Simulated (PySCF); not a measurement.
C3H11F3Si3 (SMILES C[Si]([SiH3])([SiH3])CC(F)(F)F)

The calculation's input:

```
{"job": {"kind": "nmr", "xc": "PBE0", "basis": "pcSseg-1"}, "charge": 0, "multiplicity": 1}
C     -1.391109    -1.219254    -1.342842
Si    -0.476392    -0.108028    -0.072945
Si    -1.086434     2.114659    -0.490381
Si    -0.751253    -1.063152     2.048793
C      1.364934    -0.370233    -0.644546
C      2.313224     0.406392     0.201531
F      2.080586     1.734675     0.167975
F      3.604672     0.256120    -0.156139
F      2.256024     0.062742     1.504727
H     -2.461107    -1.188301    -1.162810
H     -1.225372    -0.894462    -2.366702
H     -1.081701    -2.259109    -1.277529
H     -0.656017     2.604239    -1.805179
H     -2.550644     2.210262    -0.464728
H     -0.571853     3.043496     0.513906
H     -0.131310    -2.387166     2.179170
H     -2.186568    -1.243861     2.296536
H     -0.225277    -0.222462     3.122723
H      1.657934    -1.417747    -0.579644
H      1.512515    -0.048134    -1.674952
```

Run with:

```sh
OMP_NUM_THREADS=1 python probes_run.py task.json out
```

Geometry: GFN2-xTB.

Computed with PBE0/pcSseg-1, SCF density, gas phase, non-relativistic (PySCF).

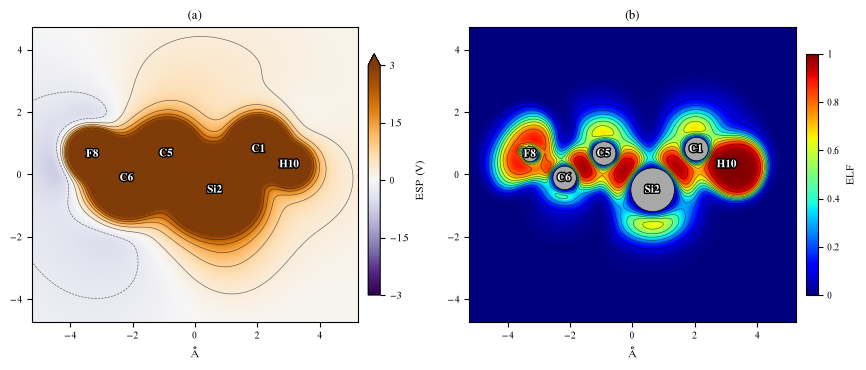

Figure 1. (a) electrostatic potential; (b) ELF on the plane of atoms Si2, C1 and H10. Grey discs cover the atomic cores in the ELF map.

What do the fields say about this system?

Answer.
- The section cuts through C, Si, F and H sites.
- C–F (1.35 Å): the ELF peaks at about 0.85 between the atoms, as expected for a polar covalent bond.
- C–C (1.49 Å): the ELF peaks at about 0.95 between the atoms, as expected for localised, covalent bonding.
- C–Si (1.92 Å): the ELF peaks at about 0.95 between the atoms; a shared electron pair.
- C–H (1.09 Å): the ELF climbs to about 1 towards the hydrogen, as it does in any bond to H: an ordinary covalent bond to hydrogen.
- The ELF also peaks beside F8, away from the bonds: lone-pair regions.
- In this plane, outside the dense part of the molecule, the potential is most negative (−0.8 V) near F8.

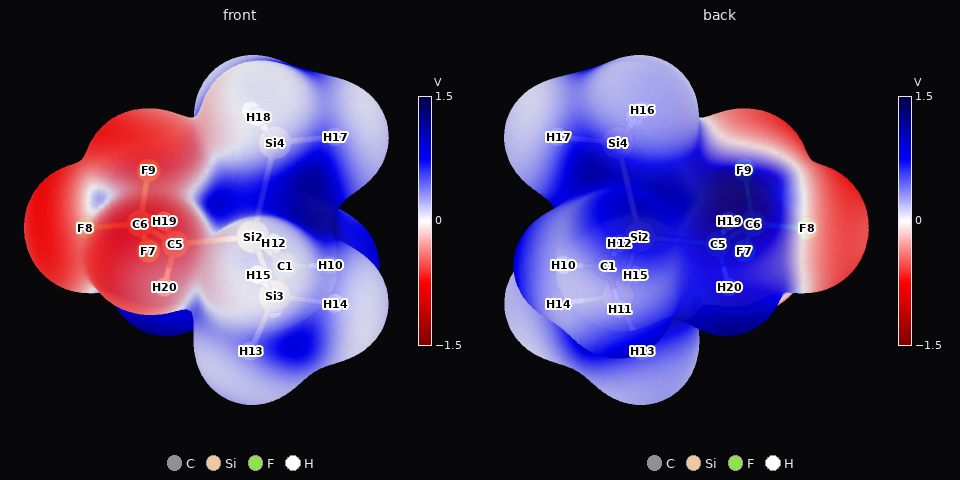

Figure 2. The molecular electrostatic potential painted on the density surface at 0.002 e/bohr³, seen from the front and from behind; red is negative and blue positive.

Describe the electrostatic potential map.

Answer. The most negative region (about −0.7 V) lies over F7, F8 and F9, the most positive (about +1.2 V) over Si2, H19 and H20.

What dipole moment does the calculation give?

Answer. Its dipole moment is 2.61 D.

Time and hardware: the PBE0/pcSseg-1 NMR shielding run behind this (20 atoms in its input) needed 62 s (wall time) on one thread of Arm Neoverse V1, with a peak memory of 1 GiB. The host was shared with other jobs, which can slow a run.
